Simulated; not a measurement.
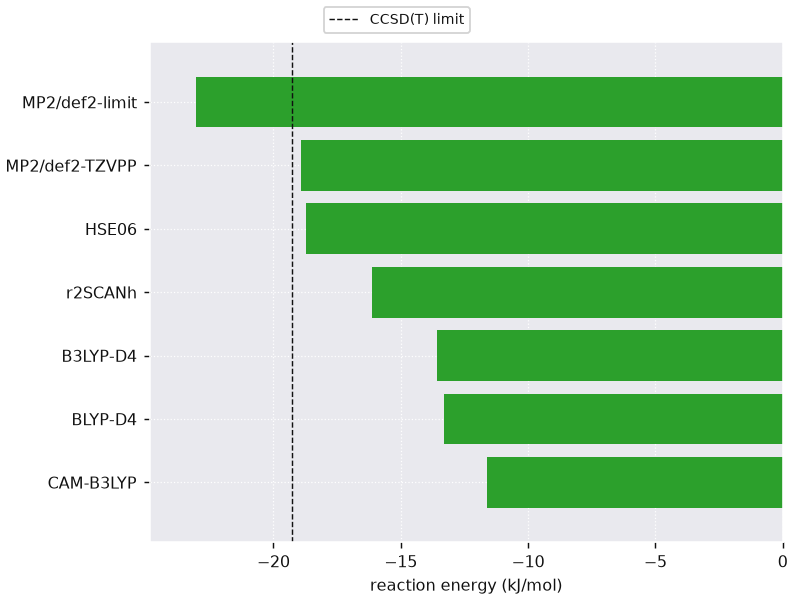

Electronic reaction energy of C₄H₁₁B (CBC(C)C) + SbH₃ ([SbH3]) → CH₆BSb (C[BH][SbH2]) + C₃H₈ (CCC) (SMILES in brackets) at several levels (functionals in def2-TZVPP unless a basis is named), isolated molecules at PBE0-D4 triple-zeta geometries, minima by their frequencies, no zero-point or thermal terms. The line is frozen-core CCSD(T) at the basis limit (MP2 extrapolated from triple and quadruple zeta, plus CCSD(T) less MP2 in a smaller set). No dispersion term is added to HSE06, r2SCANh and CAM-B3LYP. The distance of MP2/def2-TZVPP to the limit includes basis error. Core potentials past Kr. The limit lies 4.1 kJ/mol from CCSD(T)/def2-TZVPP, so the line itself is uncertain by a part of that.

### What do zero-point energy and temperature add?

Zero-point change 11.4 kJ/mol; at 298.15 K and 1 bar the CCSD(T) limit plus thermal terms gives an enthalpy of reaction of −8.9 and a free energy of −9.1 kJ/mol (harmonic PBE0-D4 modes, ideal gas).

### What range do the values span, the line included?

From −23.0 kJ/mol (MP2/def2-limit) to −11.6 kJ/mol (CAM-B3LYP).

Known limits of this run: outer-core shells are correlated without core-valence functions, which makes the correlated values less sure; spin-orbit coupling is left out, and with Sb it can shift these values; one conformer of each flexible molecule.
